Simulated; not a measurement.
**(GaSb)3(CuI)1 [001] superlattice, started as zinc blende: phonon inputs changed**

Aim: a phonon run on (GaSb)3(CuI)1 [001] superlattice, started as zinc blende at the usual settings, then tests of other inputs against it.

Calculated with an electronic-structure code; DFT PBE, scalar-relativistic, plane waves, PAW.

The structure was built from a prototype and need not be the compound's stable phase.

### 1. Set-up

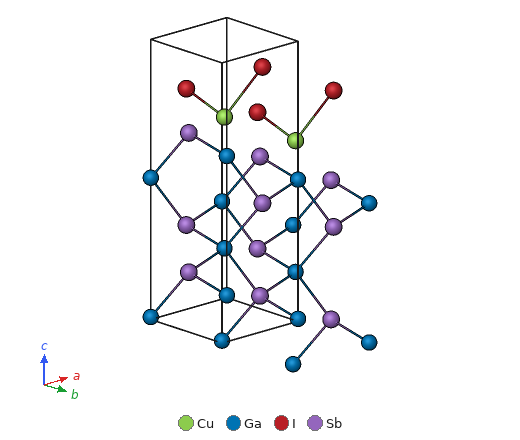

The starting structure, seen from a free direction (copper green, gallium blue, iodine red, antimony purple). 1×2×1 cells are drawn. Some periodic images of atoms are drawn too.

### 2. Modes at Γ

The cell comes from relaxations at this level that are not shown. The zone centre is the only wavevector solved here; it holds the modes that light can see, as far as symmetry allows. No field response is asked, since the mesh shows no gap.

File input.yaml:

```yaml
crystal:
  lattice:
    - [3.1142344732, 3.1142344732, 0.0]
    - [-3.1389768142, 3.1389768142, 0.0]
    - [0.0, 0.0, 12.496511169]
  atoms:
    - { symbol: Cu, position: [0.5, 0.5, 0.7257295153] }
    - { symbol: Ga, position: [0.0, 0.0, 0.0088115832] }
    - { symbol: Ga, position: [0.5, 0.5, 0.2573906325] }
    - { symbol: Ga, position: [0.0, 0.0, 0.505844734] }
    - { symbol: I, position: [0.0, 0.5, 0.8659181272] }
    - { symbol: Sb, position: [0.5, 0.0, 0.1298972814] }
    - { symbol: Sb, position: [0.0, 0.5, 0.379264678] }
    - { symbol: Sb, position: [0.5, 0.0, 0.6271434485] }
kpoints:
  mp_grid: { grid: [8, 8, 4] }
hamiltonian:
  xc: pbe
scf:
  occupations: { method: methfessel_paxton, width: 0.2 }
output:
  eigenvalues: true
phonons:
  method: dfpt
```

On the command line:

```bash
dft run input.yaml --threads 4 --pin off --max-ram 14336MiB --backend cpu --events-out ev --progress --plain --runs-dir out
```

Numbers of over 12 decimals in the logs are rounded to 6 here.

The log of the run:

```text
zone centre: on kpoints.mp_grid the ground state, and the responses unless they are solved on pairs of k-points, stand on 102 of the mesh's 256 k-points, reduced under 2 symmetry operations, with k and −k counted as one. Each operation leaves every solved displacement unchanged or reverses it
Engine: dft, x86_64-unknown-linux-gnu
Pseudopotentials: kind: paw
Pseudopotential: Cu, paw, valence charge 19, recommended cutoff 420 eV (normal), Cu.paw
Pseudopotential: Ga, paw, valence charge 13, recommended cutoff 420 eV (normal), Ga.paw
Pseudopotential: I, paw, valence charge 17, recommended cutoff 420 eV (normal), I.paw
Pseudopotential: Sb, paw, valence charge 15, recommended cutoff 420 eV (normal), Sb.paw
Functional definition: PBE
  parameter kappa = 0.804
  parameter beta = 0.066725
  exchange = pbe_x(kappa = kappa, mu = beta*pi^2/3)
  correlation = pbe_c(beta = beta)
Crystal: 8 atoms, lattice volume = 244.320 Å³
Basis set: ecut = 420 eV, 4817 PW (Γ), exchange–correlation on 60×60×180 points (8 copies of the dense FFT grid, shifted against one another)
Bands: 72, of which v1, the nominal top of the filled ones, is band 60 counted from 1 (59 counted from 0)
Symmetry: 4 space group operations
k-points: 102 of 256 (irreducible under 2 space group operations, time reversal used)
Non-local potential: Cu, projectors of the file, l = 0: 3, l = 1: 2, l = 2: 3, l = 3: 1
Non-local potential: Ga, projectors of the file, l = 0: 2, l = 1: 2, l = 2: 3, l = 3: 1
Non-local potential: I, projectors of the file, l = 0: 2, l = 1: 2, l = 2: 2, l = 3: 2
Non-local potential: Sb, projectors of the file, l = 0: 2, l = 1: 2, l = 2: 2, l = 3: 2
PAW form: soft (Blöchl's): semilocal exchange-correlation on the pseudo side does not see the compensation charge
PAW one-centre angular grid: Cu, 590 points (default); XC on 64 Gauss nodes
PAW one-centre angular grid: Ga, 590 points (default); XC on 64 Gauss nodes
PAW one-centre angular grid: I, 590 points (default); XC on 64 Gauss nodes
PAW one-centre angular grid: Sb, 590 points (default); XC on 64 Gauss nodes
Initial density: superposition of atomic densities (neutral atoms: chi_scale 0, normalization atom), corrected by the library's trained network
Initial wavefunctions: pseudopotential atomic-orbital guess
Functional: x = pbe(κ = 0.804, μ = 0.219515), c = pbe(β = 0.066725)
SCF iter   1: F=—  HF=-44940.991921 eV  |F-HF|=—  |Δ(HF+E_count)|=         —  Δρ=2.34e-3  dr2=1.31e-1  ethr=1.77e-3  ⟨swp⟩=7.3  Hψ=28594  notcnv=0
preconditioner: auto → LDOS  [metal: Δε(μ)=0.057 eV  Ē_g=12.114 eV  σ=0.200 eV  W_gap=0.24  n_scr=56 (ndim 8)  ℏωp=20.2 eV  f_vac=0.125  D(μ)=1.49/eV (n_scr^D=4)  β→1.0]
SCF iter   2: F=—  HF=-44940.982403 eV  |F-HF|=—  |Δ(HF+E_count)|=   9.52e-3  S|Δr|=    0.00e0  Δρ=1.41e-3  dr2=3.50e-2  ethr=1.09e-4  ⟨swp⟩=1.4  Hψ=8509  notcnv=0  defer=4
SCF iter   3: F=—  HF=-44940.978259 eV  |F-HF|=—  |Δ(HF+E_count)|=   4.14e-3  S|Δr|=    0.00e0  Δρ=4.99e-4  dr2=2.47e-3  ethr=2.92e-5  ⟨swp⟩=2.2  Hψ=11734  notcnv=0  defer=4
SCF iter   4: F=—  HF=-44940.977772 eV  |F-HF|=—  |Δ(HF+E_count)|=   4.87e-4  S|Δr|=    0.00e0  Δρ=2.75e-4  dr2=2.26e-4  ethr=2.06e-6  ⟨swp⟩=2.0  Hψ=12015  notcnv=0  defer=4
SCF iter   5: F=—  HF=-44940.977746 eV  |F-HF|=—  |Δ(HF+E_count)|=   2.63e-5  S|Δr|=    0.00e0  Δρ=2.55e-4  dr2=1.09e-4  ethr=1.89e-7  ⟨swp⟩=2.0  Hψ=13086  notcnv=0  defer=4
SCF iter   6: F=—  HF=-44940.977716 eV  |F-HF|=—  |Δ(HF+E_count)|=   3.01e-5  S|Δr|=    0.00e0  Δρ=5.64e-5  dr2=9.63e-6  ethr=9.11e-8  ⟨swp⟩=2.0  Hψ=12960  notcnv=0  defer=4
SCF iter   7: F=—  HF=-44940.977685 eV  |F-HF|=—  |Δ(HF+E_count)|=   3.10e-5  S|Δr|=    0.00e0  Δρ=1.70e-5  dr2=7.79e-7  ethr=8.03e-9  ⟨swp⟩=2.0  Hψ=8402  notcnv=0  defer=3
SCF iter   8: F=—  HF=-44940.977685 eV  |F-HF|=—  |Δ(HF+E_count)|=   3.49e-7  S|Δr|=    0.00e0  Δρ=8.21e-6  dr2=1.54e-7  ethr=6.49e-10  ⟨swp⟩=2.0  Hψ=8753  notcnv=0  defer=3
SCF iter   9: F=—  HF=-44940.977685 eV  |F-HF|=—  |Δ(HF+E_count)|=   6.38e-8  S|Δr|=    0.00e0  Δρ=1.73e-6  dr2=9.33e-9  ethr=1.29e-10  ⟨swp⟩=2.0  Hψ=10471  notcnv=0  defer=3
SCF iter  10: F=—  HF=-44940.977685 eV  |F-HF|=—  |Δ(HF+E_count)|=   2.01e-9  S|Δr|=    0.00e0  Δρ=6.09e-7  dr2=5.48e-10  ethr=7.78e-12  ⟨swp⟩=2.0  Hψ=11920  notcnv=0  defer=3
SCF iter  11: F=—  HF=-44940.977685 eV  |F-HF|=—  |Δ(HF+E_count)|=  2.04e-10  S|Δr|=    0.00e0  Δρ=1.92e-7  dr2=8.22e-11  ethr=1.00e-12  ⟨swp⟩=2.0  Hψ=10624  notcnv=0  defer=3
SCF iter  12: F=—  HF=-44940.977685 eV  |F-HF|=—  |Δ(HF+E_count)|=  5.82e-11  S|Δr|=    0.00e0  Δρ=1.13e-7  dr2=2.37e-11  ethr=1.00e-12  ⟨swp⟩=1.0  Hψ=6961  notcnv=0  defer=3
SCF iter  13: F=-44940.977685 eV  HF=-44940.977685 eV  |F-HF|=1.46e-11  |Δ(HF+E_count)|=  2.18e-11  S|Δr|=    0.00e0  Δρ=2.23e-8  dr2=5.55e-12  ethr=1.00e-12  ⟨swp⟩=13.3  Hψ=40713  notcnv=0
SCF 1 converged in 13 iterations: F = -44940.977685 eV  dr2 = 5.55e-12
  greatest PAW one-centre occupation: 1.000 electrons in one spin orbital (limit 2), on the Cu atom at site 0 (counted from 0), in its partial waves of l = 0
DFPT response loops at Γ: preconditioner auto → Kerker (q_TF=auto, 2.423 Å⁻¹) (partly filled bands, converged f_vac=0.122); β = 1.00, the filter's whole step (`scf.mixing.beta` (0.50) is not read by the response loops under this deck's `scf.mixing.preconditioner`; to damp them name `kerker` or `kerker_dos`, under which they read `scf.mixing.beta`, and type it under 1.00, their step now; both keys bind the ground state too); Broyden in place of MSR1
SCF converged after 13 iterations
Stability not checked: this state was not tested for a lower state beside it, because cold or Methfessel-Paxton smearing, or corrected tetrahedra, fill the levels in a way that the test cannot read (fill_not_monotonic; see scf.lower_state_search)
Free energy (F): -44940.977685 eV
Harris-Foulkes:  -44940.977685 eV  (|F-HF|=1.46e-11)
Internal energy: -44940.986707 eV  (E = F + TS)
E sigma→0 (E₀):  -44940.979940 eV
Entropy (-TS):   0.009022 eV (1.128 meV/atom)
Fermi energy:    7.289999 eV
Step filling:    the computed levels leave a gap of 0.0098 eV = 0.0 smearing widths at the electron count; against every level under it full and every level over it empty, smearing changes F+E_penalty+E_count by +2.077 meV and its σ→0 estimate by -0.178 meV
--- Per-component energies (eV) ---
  E_band       = -1752.208631
  E_kinetic    = 1453.019317
  E_local      = -20342.740643  (includes V_loc(G=0)·N_el)
  E_nonlocal   = 2665.641854
  E_hartree    = 9384.437881
  E_xc         = -835.965790
  E_vxc        = -700.821471  (∫ρ·V_xc dr)
  E_paw        = -26177.089432  (= ΣΔE_a)
  E_vpaw       = -3596.183376  (= ΣTr[D̂ρ^β])
  E_aug_tail   = -0.000071  (compensation charges beyond the density's cutoff)
  E_ewald      = -11088.289823
  E_smearing   = 0.009022  (= −TS)
  E_closure    = 0.000000  (closes the sum)
  Σ components = -44940.977685   (vs F -44940.977685, Δ=0.00e0)
--- Band table (eV; the first three rows and the last of 102) ---
  k-point 0: bands = [... 56 lower, 5.9472, 6.2877, 6.8459, 7.0441, 7.6261, 7.8920, 8.2192, 8.5455, ... 8 higher]
  k-point 1: bands = [... 56 lower, 5.8949, 6.0153, 6.7439, 7.3902, 7.5189, 7.9007, 8.1814, 8.6292, ... 8 higher]
  k-point 2: bands = [... 56 lower, 6.0522, 6.0862, 6.6092, 7.4140, 7.6236, 7.9234, 8.1628, 8.8010, ... 8 higher]
  k-point 101: bands = [... 56 lower, 5.1798, 5.3093, 5.3334, 5.4508, 7.6166, 8.4257, 8.9369, 9.2338, ... 8 higher]
--- Phonons (Γ-DFPT): 16 representative perturbations + reference, on 102 of 256 k-points (Σ response iterations 56) ---
  k mesh reduced under 2 symmetry operations, with k and −k counted as one. Each operation leaves every solved displacement unchanged or reverses it
  ASR residual: 2.758e-4 → 0.000e0 eV/Å²; symmetrization residual: 3.684e-5 eV/Å²
  ASR residual per site (eV/Å²): 4.02e-5 7.16e-5 7.91e-5 4.73e-5 5.76e-5 5.30e-5 2.76e-4 4.43e-5
  Γ frequencies (cm⁻¹): 0.00 0.00 0.00 35.54 41.20 43.07 43.33 46.59 50.97 51.60 68.41 82.44 111.72 113.09 143.14 176.37 182.98 184.28 197.32 199.88 202.30 204.41 206.39 214.39
  non-analytic LO–TO correction: not included (Born effective charges unavailable; polar crystals: no LO–TO splitting at Γ)
```

It took 10 min on 4 threads of Intel Xeon Platinum 8375C at 2.90GHz (Ice Lake), shared host; peak memory 5.7 GiB; 41 min of CPU time.

Reading the cycles: dr2 is the Hartree energy of the density residual (eV), the measure of convergence; HF is the Harris–Foulkes estimate of the energy, which meets the free energy F at convergence.

Numbers from this step:

```yaml
volume_per_atom: 30.54 Å³
gap_on_the_k_mesh: 0 eV
sum_rule_residual_before_enforcement: 2.76e-4 eV/Å²
point_group: mm2
highest_optical_mode_at_the_zone_centre_no_lo_to_term: 214.4 cm⁻¹
lowest_optical_zone_centre_mode: 35.54 cm⁻¹
```

Patterns of degenerate modes are one choice out of their space. The modes at Γ (shares of kinetic energy by element, %):

```tsv
mode	frequency (cm⁻¹)	symmetry	Cu %	Ga %	I %	Sb %
1	0.0	acoustic	8	27	17	48
2	0.0	acoustic	8	27	17	48
3	0.0	acoustic	8	27	17	48
4	35.5	B1	46	19	4	31
5	41.2	B2	11	29	6	54
6	43.1	B1	13	29	14	43
7	43.3	B2	2	36	35	27
8	46.6	B1	31	14	31	23
9	51.0	B1	2	26	34	38
10	51.6	B2	16	25	6	53
11	68.4	A1	17	16	37	29
12	82.4	A1	10	14	34	42
13	111.7	B2	0	63	36	0
14	113.1	A1	33	16	7	45
15	143.1	A1	31	10	3	57
16	176.4	B2	0	58	0	42
17	183.0	A1	0	76	3	21
18	184.3	B2	0	61	0	39
19	197.3	A1	0	74	0	25
20	199.9	B1	0	60	0	40
21	202.3	A1	1	66	0	33
22	204.4	B1	0	61	0	39
23	206.4	B2	63	0	0	37
24	214.4	B1	0	62	0	38
```

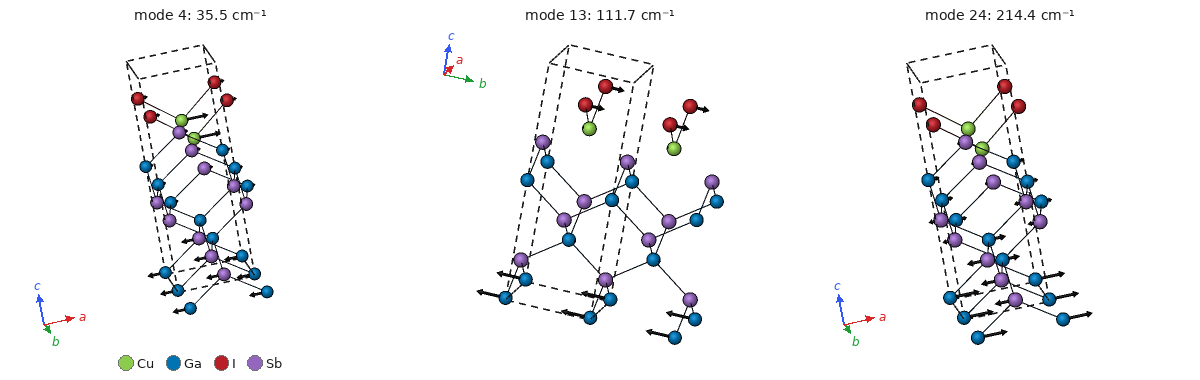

Displacement patterns of modes 4, 13 and 24 at Γ; arrows are exaggerated. 1×2×1 cells are drawn. Some periodic images of atoms are drawn too.

Before it was imposed, the acoustic sum rule was missed by 2.8e-4 eV/Å². Small misses are needed for a sound result but don't prove that mesh and cutoff are converged. The lowest optical mode is real, 35.5 cm⁻¹.

### 3. Test: Anderson mixing at beta 1.5

The change under test: Anderson mixing at beta 1.5. Strong mixing can keep the SCF from settling. Against the base run the input also has a cap on SCF iterations.

input.yaml: that of step 2 with these lines changed.

```diff
@@ -20,2 +20,4 @@
   occupations: { method: methfessel_paxton, width: 0.2 }
+  max_iter: 60
+  mixing: { algorithm: anderson, beta: 1.5, ndim: 1, preconditioner: none }
 output:
```

The log of the run:

```text
Error: invalid value for `scf.mixing.beta`: must be finite and in (0, 1]; got 1.5
```

Elapsed: 0.02 s, on 4 threads; peak memory 0.043 GiB.

The program refused the input before any cycle.

The program's message: “Error: invalid value for `scf.mixing.beta`: must be finite and in (0, 1]; got 1.5”

The fault put into the input: mixing far too strong.

### 4. Test: coarser exchange-correlation grid

The change under test: coarser exchange-correlation grid. A coarse grid for exchange and correlation breaks translation symmetry slightly, which shows in the acoustic modes. Against the base run the input also has a 2×2×1 q mesh.

input.yaml, the sections that differ from step 3:

```yaml
scf:
  occupations: { method: methfessel_paxton, width: 0.2 }
phonons:
  method: dfpt
  qmesh: [2, 2, 1]
  temperatures: { t_max: 1000, t_step: 50 }
  qpath:
    path:
      - [[0.0, 0.0, 0.0], [0.5, 0.0, 0.0], [0.5, 0.5, 0.0], [0.0, 0.5, 0.0], [0.0, 0.0, 0.0], [0.0, 0.0, 0.5], [0.5, 0.0, 0.5], [0.5, 0.5, 0.5], [0.0, 0.5, 0.5], [0.0, 0.0, 0.5]]
      - [[0.5, 0.0, 0.0], [0.5, 0.0, 0.5]]
      - [[0.0, 0.5, 0.0], [0.0, 0.5, 0.5]]
      - [[0.5, 0.5, 0.0], [0.5, 0.5, 0.5]]
    npoints: 10
basis:
  xc_grid: 1
# crystal, kpoints, hamiltonian, output: as in step 3
```

The log of the run:

```text
[...]
Crystal: 8 atoms, lattice volume = 244.320 Å³
Basis set: ecut = 420 eV, 4817 PW (Γ)
Bands: 72, of which v1, the nominal top of the filled ones, is band 60 counted from 1 (59 counted from 0)
[... 1 set-up line as in the run before ...]
k-points: 75 of 256 (time reversal used)
[...]
SCF iter   1: F=—  HF=-44940.992020 eV  |F-HF|=—  |Δ(HF+E_count)|=         —  Δρ=2.34e-3  dr2=1.31e-1  ethr=1.77e-3  ⟨swp⟩=7.3  Hψ=21006  notcnv=0
[...]
SCF iter  13: F=-44940.977662 eV  HF=-44940.977662 eV  |F-HF|=7.28e-12  |Δ(HF+E_count)|=  7.28e-12  S|Δr|=    0.00e0  Δρ=2.51e-8  dr2=6.56e-12  ethr=1.00e-12  ⟨swp⟩=13.2  Hψ=29806  notcnv=0
SCF 1 converged in 13 iterations: F = -44940.977662 eV  dr2 = 6.56e-12
[...]
phonons: the bands overlap, so this run is a metal and interpolates without the dipole-dipole term. If the crystal is really an insulator or semiconductor, its LO-TO splitting is missing
NSCF: frozen V_eff on 75 k-points
WARN: eigensolver did not converge (k=12): 1 band(s) unlocked after 20 sweeps at ethr=1.75e-12 eV (storage-precision floor; scheduled 1.00e-12 eV) (lowest unlocked band 71, counted from 0; max residual 5.37e-6 eV among the unlocked bands, 5.37e-6 eV over every band; other slots of this pass that fall short are told together in one closing line; warning suppressed until the next SCF loop or pass starts)
WARN: eigensolver did not converge in 7 slots of this pass, the one above among them; of largest residual over every band (k=33): 1 band(s) unlocked (lowest unlocked band 71, counted from 0; max residual 3.22e-5 eV among the unlocked bands, 3.22e-5 eV over every band); of lowest unlocked band (k=12): band 71
[...]
DFPT response loops at q = (0, 0, 0) (fractional): preconditioner auto → Kerker (q_TF=auto, 2.423 Å⁻¹) (partly filled bands, converged f_vac=0.122); β = 1.00, the filter's whole step (`scf.mixing.beta` (0.50) is not read by the response loops under this deck's `scf.mixing.preconditioner`; to damp them name `kerker` or `kerker_dos`, under which they read `scf.mixing.beta`, and type it under 1.00, their step now; both keys bind the ground state too); Broyden in place of MSR1
[...]
SCF converged after 13 iterations
[...]
Free energy (F): -44940.977662 eV
[...]
Internal energy: -44940.986684 eV  (E = F + TS)
E sigma→0 (E₀):  -44940.979918 eV
Entropy (-TS):   0.009022 eV (1.128 meV/atom)
Fermi energy:    7.289999 eV
[...]
--- Band table (eV; the first three rows and the last of 75) ---
  k-point 0: bands = [... 56 lower, 5.9472, 6.2877, 6.8459, 7.0441, 7.6261, 7.8920, 8.2192, 8.5455, ... 8 higher]
  k-point 1: bands = [... 56 lower, 5.8949, 6.0153, 6.7439, 7.3902, 7.5189, 7.9007, 8.1814, 8.6292, ... 8 higher]
  k-point 2: bands = [... 56 lower, 6.0522, 6.0862, 6.6092, 7.4140, 7.6236, 7.9234, 8.1628, 8.8010, ... 8 higher]
  k-point 74: bands = [... 56 lower, 5.1798, 5.3093, 5.3334, 5.4508, 7.6166, 8.4257, 8.9369, 9.2338, ... 8 higher]
--- Phonons (Γ-DFPT): 16 representative perturbations + reference (Σ response iterations 56) ---
  ASR residual: 9.336e-4 → 0.000e0 eV/Å²; symmetrization residual: 7.188e-5 eV/Å²
[...]
--- Phonons (arbitrary-q DFPT): 4 irreducible q on the 2×2×1 mesh ---
  q = [0.0000, 0.0000, 0.0000] (star 1, of the zone-centre solve; hermiticity 1.78e-5, symmetrization 3.90e-8): -0.00 -0.00 0.00 35.54 41.20 43.07 43.33 46.59 50.97 51.60 68.41 82.44 111.72 113.09 143.14 176.37 182.98 184.28 197.32 199.88 202.30 204.41 206.39 214.39
  q = [0.0000, -0.5000, 0.0000] (star 1, 16 solved perturbations in 1416 linear systems a pass and spin channel, the states on 102 of 256 k-point pairs; hermiticity 1.43e-5, symmetrization 3.71e-8): 33.35 33.64 34.90 35.04 44.25 44.26 49.22 56.61 59.91 62.59 66.80 115.33 123.38 144.32 156.08 165.81 171.31 175.95 179.93 191.97 199.71 201.81 206.80 212.68
[...]
sum rule: each row above includes the acoustic sum rule's correction from the zone centre's row sums; it moved no ω² by more than (2.00 cm⁻¹)²
  mesh force constants: q→R imaginary residual 0.00e0; ASR residual 9.336e-4 → 0.000e0 eV/Å²; symmetrization residual 2.220e-15 eV/Å²
  interpolated dispersion: 124 rows × 24 modes
  density of states and harmonic sums: on the 14×14×5 q-mesh, interpolated from the force constants of a 2×2×1 supercell (no non-analytic term)
  largest difference from the sums on the solved wave vectors: F 1.61e-1 eV, S 2.10e-4 and C_V 4.92e-5 eV/K
  zero-point energy: 0.171777 eV/cell   skipped modes (ω ≤ 0): 34, of them read as no rigid motion or as one in doubt: 31 (1.755e-1 modes/cell left out, lowest -20.07 cm⁻¹)   left out of the sums: 7.44e-3 of the cell's modes: C_V's classical limit lies that fraction below 3 k_B per atom; for a crystal, a wire or a layer, F and S can be off by more, and a phonons.interpolated_qmesh denser along its periods is the remedy for the sampling
```

Elapsed: 41 min, on 4 threads; peak memory 5.4 GiB.

Numbers from this step:

```
sum-rule residual before enforcement                    : 9.34e-4 eV/Å²
lowest frequency on the path                            : -14.27 cm⁻¹
highest frequency on the path or at a solved wavevector : 214.4 cm⁻¹
lowest mode on the q mesh (acoustic modes at Γ apart)   : 30.26 cm⁻¹
```

Frequencies (cm⁻¹) solved at each irreducible wavevector; negative means imaginary. Frequencies by wavevector, by row:

```tsv
q in reciprocal lattice units	star	mode 1	mode 2	mode 3	mode 4	mode 22	mode 23	mode 24
0 0 0	1	0	0	0	35.5	204.4	206.4	214.4
0 -0.5 0	1	33.4	33.6	34.9	35	201.8	206.8	212.7
-0.5 0 0	1	33.8	38.1	41	41.5	195.9	200.8	206.5
-0.5 -0.5 0	1	30.3	44.4	46.6	50.8	193.1	195	200.8
```

Patterns of degenerate modes are one choice out of their space. Modes at Γ, with each element's share of the kinetic energy:

(Unchanged from step 2.)

With coarser exchange-correlation grid the modes at Γ move by less than 0.1 cm⁻¹.

### 5. What came out

| Property | Result |
| --- | --- |
| highest optical mode at the zone centre (no LO-TO term), base | 214 cm⁻¹ |
| lowest optical zone-centre mode, base | 35.5 cm⁻¹ |
| highest optical mode at the zone centre (no LO-TO term), coarser exchange-correlation grid | 214 cm⁻¹ |
| lowest optical zone-centre mode, coarser exchange-correlation grid | 35.5 cm⁻¹ |

What this shows: With Anderson mixing at beta 1.5 the run was refused at the start: mixing far too strong. With coarser exchange-correlation grid the modes at Γ move by less than 0.1 cm⁻¹. With no gap, or one that is small against the smearing, the frequencies hang on the k mesh and the smearing, most of all near Kohn anomalies. A semilocal functional can close a gap that the real compound would have, so the metallic treatment may be an artefact of the level. Spin-orbit coupling is left out, which can matter for the heavy elements here. The starting cell was built on a prototype and not taken from a measurement, so the phase need not exist. These are harmonic frequencies at zero temperature: anharmonic shifts, linewidths and thermal expansion are left out.

[Logs are printed without paths, hosts, clocks, repeated set-up lines and the standing remarks that a program may print on its own settings, such as how far it seeks lower states.]

[Hosts, paths, dates, database ids (printed as entryN), source tags and the programs' standing remarks are cut or masked in the printed files.]
